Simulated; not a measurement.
# Nudged elastic band of C₂H₅SSi (charge +1) (part 1 of 2)

- system: C₂H₅SSi, charge +1
- method: RHF/STO-3G

The run did not end well. It belongs to a series of runs on one base structure; here: band between the two ends.

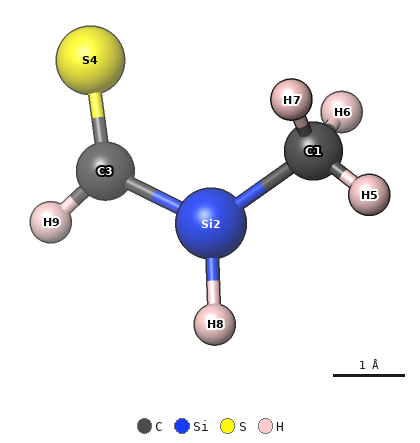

**Figure 1.** The input geometry (ball-and-stick view, seen at a tilt; atoms are numbered from 1 in the order of the input).

Outcome:

| quantity | value |
| --- | --- |
| outcome | not converged |
| highest image above the start (band not converged) | 6.492 eV |
| highest image above the end | 6.513 eV |
| hardware | 1 thread of AMD EPYC (Zen 5), 16 GiB of memory available, shared host |
| wall time | 68 s |
| peak memory | 0.1 GiB |

The run did not converge: “NEB band did not converge after 60 iterations: max|band force component| = 2.12e-1 eV/Å (threshold 5.0e-2); raise `neb.max_iterations` in a new run, which can start from the last band evaluated (`neb.initial_path`, with `crystal.atoms` and `neb.final_atoms` set to its first and last images), add images, or start from endpoints closer to local minima …” Its last values aren't those of a finished run.

Input:
```yaml
crystal:
  periodic: [false, false, false]
  atoms:
    - { symbol: C, position_ang: [0.022934, 0.113604, -1.440192] }
    - { symbol: Si, position_ang: [-0.176274, -0.664537, 0.219939] }
    - { symbol: C, position_ang: [0.079512, 0.263294, 1.755603] }
    - { symbol: S, position_ang: [0.49058, 1.80338, 1.828327] }
    - { symbol: H, position_ang: [-0.161045, -0.600567, -2.233212] }
    - { symbol: H, position_ang: [-0.668387, 0.94427, -1.547406] }
    - { symbol: H, position_ang: [1.028664, 0.508601, -1.547888] }
    - { symbol: H, position_ang: [-0.545082, -2.046645, 0.306068] }
    - { symbol: H, position_ang: [-0.070902, -0.321391, 2.658751] }
total_charge: 1
basis:
  gaussian: { orbitals: STO-3G }
hamiltonian:
  xc: hf
neb:
  order_check: false
  images: 5
  f_tol: 0.05
  max_iterations: 60
  final_atoms:
    - { symbol: C, position_ang: [0.02969423, 0.12628434, -1.4343327] }
    - { symbol: Si, position_ang: [-0.17310444, -0.65335508, 0.22211658] }
    - { symbol: C, position_ang: [0.07764306, 0.26379054, 1.76454405] }
    - { symbol: S, position_ang: [0.49559367, 1.8019629, 1.83950459] }
    - { symbol: H, position_ang: [-0.91043315, 0.08017445, -1.97714795] }
    - { symbol: H, position_ang: [0.76746524, -0.42243414, -2.01246208] }
    - { symbol: H, position_ang: [0.33968484, 1.16098879, -1.35248109] }
    - { symbol: H, position_ang: [-0.54536166, -2.03548189, 0.2849732] }
    - { symbol: H, position_ang: [-0.08118179, -0.3219209, 2.6652754] }
  initial_path:
    images:
      - { positions_ang: [[0.022934, 0.113604, -1.440192], [-0.176274, -0.664537, 0.219939], [0.079512, 0.263294, 1.755603], [0.49058, 1.80338, 1.828327], [-0.161045, -0.600567, -2.233212], [-0.668387, 0.94427, -1.547406], [1.028664, 0.508601, -1.547888], [-0.545082, -2.046645, 0.306068], [-0.070902, -0.321391, 2.658751]] }
      - { positions_ang: [[0.11003984, 0.17841739, -1.451905], [-0.18861335, -0.64043596, 0.17517058], [0.08348386, 0.27428281, 1.74234895], [0.57841255, 1.79764949, 1.80100222], [-0.08415598, -0.49039755, -2.2811649], [-0.89762691, 0.63920098, -1.37816607], [1.13694728, 0.51717087, -1.52415575], [-0.63417504, -2.00299936, 0.25730147], [-0.10431225, -0.27287967, 2.6595585]] }
      - { positions_ang: [[0.19714567, 0.24323078, -1.463618], [-0.20095271, -0.61633492, 0.13040217], [0.08745572, 0.28527163, 1.72909489], [0.66624511, 1.79191898, 1.77367745], [-0.00726695, -0.38022811, -2.3291178], [-1.12686681, 0.33413196, -1.20892615], [1.24523056, 0.52574074, -1.50042351], [-0.72326808, -1.95935371, 0.20853495], [-0.13772251, -0.22436834, 2.66036599]] }
      - { positions_ang: [[0.28425151, 0.30804417, -1.475331], [-0.21329206, -0.59223387, 0.08563375], [0.09142758, 0.29626044, 1.71584084], [0.75407766, 1.78618847, 1.74635267], [0.06962207, -0.27005866, -2.37707069], [-1.35610672, 0.02906294, -1.03968622], [1.35351384, 0.5343106, -1.47669126], [-0.81236112, -1.91570807, 0.15976842], [-0.17113276, -0.17585702, 2.66117349]] }
      - { positions_ang: [[0.19939908, 0.24745756, -1.4616649], [-0.19989619, -0.61260761, 0.13112803], [0.08683274, 0.28543714, 1.73207524], [0.66791633, 1.79144661, 1.77740331], [-0.257063, -0.15331429, -2.24376311], [-0.6482494, -0.12143609, -1.36394484], [1.01557084, 0.74320333, -1.43528787], [-0.7233613, -1.95563268, 0.20150335], [-0.1411491, -0.22454498, 2.66254079]] }
      - { positions_ang: [[0.11454666, 0.18687095, -1.4479988], [-0.18650032, -0.63298134, 0.1766223], [0.0822379, 0.27461384, 1.74830965], [0.581755, 1.79670476, 1.80845395], [-0.58374808, -0.03656992, -2.11045553], [0.05960792, -0.27193512, -1.68820346], [0.67762784, 0.95209606, -1.39388448], [-0.63436148, -1.99555728, 0.24323828], [-0.11116544, -0.27323294, 2.66390809]] }
      - { positions_ang: [[0.02969423, 0.12628434, -1.4343327], [-0.17310444, -0.65335508, 0.22211658], [0.07764306, 0.26379054, 1.76454405], [0.49559367, 1.8019629, 1.83950459], [-0.91043315, 0.08017445, -1.97714795], [0.76746524, -0.42243414, -2.01246208], [0.33968484, 1.16098879, -1.35248109], [-0.54536166, -2.03548189, 0.2849732], [-0.08118179, -0.3219209, 2.6652754]] }
```

Command:
```bash
dft run input.yaml --threads 1 --pin off --max-ram 2048MiB --backend cpu --events-out ev --progress --plain --runs-dir out
```

The program's output:
```
Engine: dft, x86_64-unknown-linux-gnu
Functional definition: HF
  exchange = exact_x
  correlation = 0
442 factors; integrals over basis functions are off by at most 8.8e-6 eV
mean field evaluation 1: about -20576.3115 eV, gradient 2.4e1 eV
mean field evaluation 2: about -20576.3658 eV, gradient 2.4e1 eV
mean field evaluation 4: about -20579.0119 eV, gradient 2.2e0 eV
mean field evaluation 8: about -20579.0612 eV, gradient 6.6e-5 eV
mean field -20579.06015339 eV, -756.2665116492 hartree, gradient 1.9e-5 eV, S^2 0.000000; 0 other end points of the search recorded, 0 dependent functions left out
the calculation of the forces begins
reference -20579.06015339 eV, -756.2665116492 hartree; 23, 23 occupied and 10, 10 virtual orbitals, 442 factors
442 factors; integrals over basis functions are off by at most 1.6e-5 eV
mean field evaluation 16: about -20576.3919 eV, gradient 2.4e1 eV
mean field -20579.08080898 eV, -756.2672707280 hartree, gradient 1.9e-5 eV, S^2 0.000000; 0 other end points of the search recorded, 0 dependent functions left out
[... from here on the field's lines of each further geometry are left out, up to the last ...]
NEB iter   1: max|band force component| = 1.298e2 eV/Å  barrier→ = 29.9348 eV  barrier← = 29.9555 eV  Δτ_max = 0.2000 Å  (289 SCF iters)
NEB iter   2: max|band force component| = 4.534e1 eV/Å  barrier→ = 12.7203 eV  barrier← = 12.7410 eV  Δτ_max = 0.2000 Å  (175 SCF iters)
NEB iter   3: max|band force component| = 2.757e1 eV/Å  barrier→ = 7.5593 eV  barrier← = 7.5799 eV  Δτ_max = 0.2000 Å  (170 SCF iters)
NEB iter   4: max|band force component| = 1.165e1 eV/Å  barrier→ = 5.4499 eV  barrier← = 5.4705 eV  Δτ_max = 0.2000 Å  (168 SCF iters)
NEB iter   5: max|band force component| = 4.711e0 eV/Å  barrier→ = 5.2237 eV  barrier← = 5.2444 eV  Δτ_max = 0.2000 Å  (166 SCF iters)
NEB iter   6: max|band force component| = 4.169e0 eV/Å  barrier→ = 5.0576 eV  barrier← = 5.0783 eV  Δτ_max = 0.1975 Å  (170 SCF iters)
NEB iter   7: max|band force component| = 3.019e0 eV/Å  barrier→ = 4.7592 eV  barrier← = 4.7798 eV  Δτ_max = 0.2000 Å  (169 SCF iters)
NEB iter   8: max|band force component| = 2.245e0 eV/Å  barrier→ = 4.7782 eV  barrier← = 4.7988 eV  Δτ_max = 0.1983 Å  (171 SCF iters)
NEB iter   9: max|band force component| = 1.837e0 eV/Å  barrier→ = 4.5027 eV  barrier← = 4.5233 eV  Δτ_max = 0.1982 Å  (173 SCF iters)
NEB iter  10: max|band force component| = 1.598e0 eV/Å  barrier→ = 4.3894 eV  barrier← = 4.4100 eV  Δτ_max = 0.1987 Å  (169 SCF iters)
NEB iter  11: max|band force component| = 1.354e0 eV/Å  barrier→ = 4.5293 eV  barrier← = 4.5499 eV  Δτ_max = 0.2000 Å  (167 SCF iters)
NEB iter  12: max|band force component| = 1.699e0 eV/Å  barrier→ = 4.4359 eV  barrier← = 4.4566 eV  Δτ_max = 0.0998 Å  (162 SCF iters)
NEB iter  13: max|band force component| = 8.400e-1 eV/Å  barrier→ = 4.3457 eV  barrier← = 4.3664 eV  Δτ_max = 0.2000 Å  (155 SCF iters)
NEB iter  14: max|band force component| = 9.843e-1 eV/Å  barrier→ = 4.9896 eV  barrier← = 5.0103 eV  Δτ_max = 0.0996 Å  (158 SCF iters)
NEB iter  15: max|band force component| = 8.899e-1 eV/Å  barrier→ = 5.2037 eV  barrier← = 5.2244 eV  Δτ_max = 0.1000 Å  (162 SCF iters)
NEB iter  16: max|band force component| = 6.576e-1 eV/Å  barrier→ = 5.3458 eV  barrier← = 5.3665 eV  Δτ_max = 0.0994 Å  (162 SCF iters)
NEB iter  17: max|band force component| = 6.332e-1 eV/Å  barrier→ = 5.5467 eV  barrier← = 5.5673 eV  Δτ_max = 0.2000 Å  (163 SCF iters)
NEB iter  18: max|band force component| = 1.137e0 eV/Å  barrier→ = 5.7255 eV  barrier← = 5.7462 eV  Δτ_max = 0.0997 Å  (163 SCF iters)
NEB iter  19: max|band force component| = 8.773e-1 eV/Å  barrier→ = 5.9280 eV  barrier← = 5.9487 eV  Δτ_max = 0.1007 Å  (165 SCF iters)
NEB iter  20: max|band force component| = 7.093e-1 eV/Å  barrier→ = 5.9217 eV  barrier← = 5.9423 eV  Δτ_max = 0.0501 Å  (169 SCF iters)
NEB iter  21: max|band force component| = 6.917e-1 eV/Å  barrier→ = 6.0108 eV  barrier← = 6.0314 eV  Δτ_max = 0.0502 Å  (150 SCF iters)
NEB iter  22: max|band force component| = 7.125e-1 eV/Å  barrier→ = 6.1066 eV  barrier← = 6.1272 eV  Δτ_max = 0.1003 Å  (137 SCF iters)
NEB iter  23: max|band force component| = 6.667e-1 eV/Å  barrier→ = 6.4793 eV  barrier← = 6.4999 eV  Δτ_max = 0.1995 Å  (156 SCF iters)
NEB iter  24: max|band force component| = 1.274e0 eV/Å  barrier→ = 7.8972 eV  barrier← = 7.9179 eV  Δτ_max = 0.1004 Å  (164 SCF iters)
NEB iter  25: max|band force component| = 1.443e0 eV/Å  barrier→ = 8.0941 eV  barrier← = 8.1148 eV  Δτ_max = 0.0509 Å  (171 SCF iters)
NEB iter  26: max|band force component| = 1.295e0 eV/Å  barrier→ = 7.9328 eV  barrier← = 7.9534 eV  Δτ_max = 0.0506 Å  (160 SCF iters)
NEB iter  27: max|band force component| = 1.745e0 eV/Å  barrier→ = 7.7026 eV  barrier← = 7.7233 eV  Δτ_max = 0.0502 Å  (155 SCF iters)
NEB iter  28: max|band force component| = 1.790e0 eV/Å  barrier→ = 7.5061 eV  barrier← = 7.5267 eV  Δτ_max = 0.0873 Å  (158 SCF iters)
NEB iter  29: max|band force component| = 1.955e0 eV/Å  barrier→ = 7.2769 eV  barrier← = 7.2975 eV  Δτ_max = 0.1963 Å  (161 SCF iters)
NEB iter  30: max|band force component| = 4.296e0 eV/Å  barrier→ = 6.0775 eV  barrier← = 6.0982 eV  Δτ_max = 0.1022 Å  (158 SCF iters)
NEB iter  31: max|band force component| = 4.156e0 eV/Å  barrier→ = 5.1047 eV  barrier← = 5.1254 eV  Δτ_max = 0.0921 Å  (153 SCF iters)
NEB iter  32: max|band force component| = 2.745e0 eV/Å  barrier→ = 4.4843 eV  barrier← = 4.5049 eV  Δτ_max = 0.0999 Å  (158 SCF iters)
NEB iter  33: max|band force component| = 1.141e0 eV/Å  barrier→ = 4.2947 eV  barrier← = 4.3154 eV  Δτ_max = 0.1985 Å  (172 SCF iters)
NEB iter  34: max|band force component| = 1.624e0 eV/Å  barrier→ = 4.1715 eV  barrier← = 4.1921 eV  Δτ_max = 0.0994 Å  (173 SCF iters)
NEB iter  35: max|band force component| = 6.984e-1 eV/Å  barrier→ = 3.8655 eV  barrier← = 3.8862 eV  Δτ_max = 0.1988 Å  (163 SCF iters)
NEB iter  36: max|band force component| = 8.257e-1 eV/Å  barrier→ = 3.7532 eV  barrier← = 3.7738 eV  Δτ_max = 0.0988 Å  (170 SCF iters)
NEB iter  37: max|band force component| = 3.338e0 eV/Å  barrier→ = 3.8299 eV  barrier← = 3.8505 eV  CI = image 4  Δτ_max = 0.1002 Å  (166 SCF iters)
NEB iter  38: max|band force component| = 3.760e0 eV/Å  barrier→ = 4.6680 eV  barrier← = 4.6886 eV  CI = image 4  Δτ_max = 0.1959 Å  (151 SCF iters)
NEB iter  39: max|band force component| = 3.770e0 eV/Å  barrier→ = 4.7439 eV  barrier← = 4.7646 eV  CI = image 4  Δτ_max = 0.1961 Å  (165 SCF iters)
NEB iter  40: max|band force component| = 3.734e0 eV/Å  barrier→ = 4.7585 eV  barrier← = 4.7792 eV  CI = image 4  Δτ_max = 0.1985 Å  (165 SCF iters)
NEB iter  41: max|band force component| = 4.177e0 eV/Å  barrier→ = 5.1931 eV  barrier← = 5.2138 eV  CI = image 4  Δτ_max = 0.2000 Å  (165 SCF iters)
NEB iter  42: max|band force component| = 3.442e0 eV/Å  barrier→ = 5.6178 eV  barrier← = 5.6385 eV  CI = image 4  Δτ_max = 0.2000 Å  (162 SCF iters)
NEB iter  43: max|band force component| = 3.175e0 eV/Å  barrier→ = 6.6884 eV  barrier← = 6.7090 eV  CI = image 4  Δτ_max = 0.1983 Å  (159 SCF iters)
NEB iter  44: max|band force component| = 2.732e0 eV/Å  barrier→ = 7.1089 eV  barrier← = 7.1296 eV  CI = image 4  Δτ_max = 0.1949 Å  (162 SCF iters)
NEB iter  45: max|band force component| = 2.375e0 eV/Å  barrier→ = 7.3988 eV  barrier← = 7.4194 eV  CI = image 4  Δτ_max = 0.1497 Å  (159 SCF iters)
NEB iter  46: max|band force component| = 2.472e0 eV/Å  barrier→ = 7.0069 eV  barrier← = 7.0276 eV  CI = image 4  Δτ_max = 0.1562 Å  (163 SCF iters)
NEB iter  47: max|band force component| = 1.975e0 eV/Å  barrier→ = 6.8792 eV  barrier← = 6.8998 eV  CI = image 4  Δτ_max = 0.1998 Å  (157 SCF iters)
NEB iter  48: max|band force component| = 1.438e0 eV/Å  barrier→ = 6.7264 eV  barrier← = 6.7471 eV  CI = image 4  Δτ_max = 0.1986 Å  (159 SCF iters)
NEB iter  49: max|band force component| = 9.819e-1 eV/Å  barrier→ = 6.6473 eV  barrier← = 6.6679 eV  CI = image 4  Δτ_max = 0.1986 Å  (166 SCF iters)
NEB iter  50: max|band force component| = 7.768e-1 eV/Å  barrier→ = 6.6181 eV  barrier← = 6.6387 eV  CI = image 4  Δτ_max = 0.1969 Å  (162 SCF iters)
NEB iter  51: max|band force component| = 6.967e-1 eV/Å  barrier→ = 6.5778 eV  barrier← = 6.5985 eV  CI = image 4  Δτ_max = 0.1236 Å  (167 SCF iters)
NEB iter  52: max|band force component| = 5.509e-1 eV/Å  barrier→ = 6.5465 eV  barrier← = 6.5672 eV  CI = image 4  Δτ_max = 0.0373 Å  (162 SCF iters)
NEB iter  53: max|band force component| = 3.611e-1 eV/Å  barrier→ = 6.5391 eV  barrier← = 6.5597 eV  CI = image 4  Δτ_max = 0.1166 Å  (141 SCF iters)
NEB iter  54: max|band force component| = 3.734e-1 eV/Å  barrier→ = 6.5205 eV  barrier← = 6.5412 eV  CI = image 4  Δτ_max = 0.0582 Å  (159 SCF iters)
NEB iter  55: max|band force component| = 2.052e-1 eV/Å  barrier→ = 6.5178 eV  barrier← = 6.5385 eV  CI = image 4  Δτ_max = 0.0582 Å  (141 SCF iters)
NEB iter  56: max|band force component| = 2.036e-1 eV/Å  barrier→ = 6.5083 eV  barrier← = 6.5289 eV  CI = image 4  Δτ_max = 0.0582 Å  (140 SCF iters)
NEB iter  57: max|band force component| = 2.431e-1 eV/Å  barrier→ = 6.5016 eV  barrier← = 6.5223 eV  CI = image 4  Δτ_max = 0.0391 Å  (142 SCF iters)
NEB iter  58: max|band force component| = 2.505e-1 eV/Å  barrier→ = 6.4977 eV  barrier← = 6.5183 eV  CI = image 4  Δτ_max = 0.0334 Å  (142 SCF iters)
```
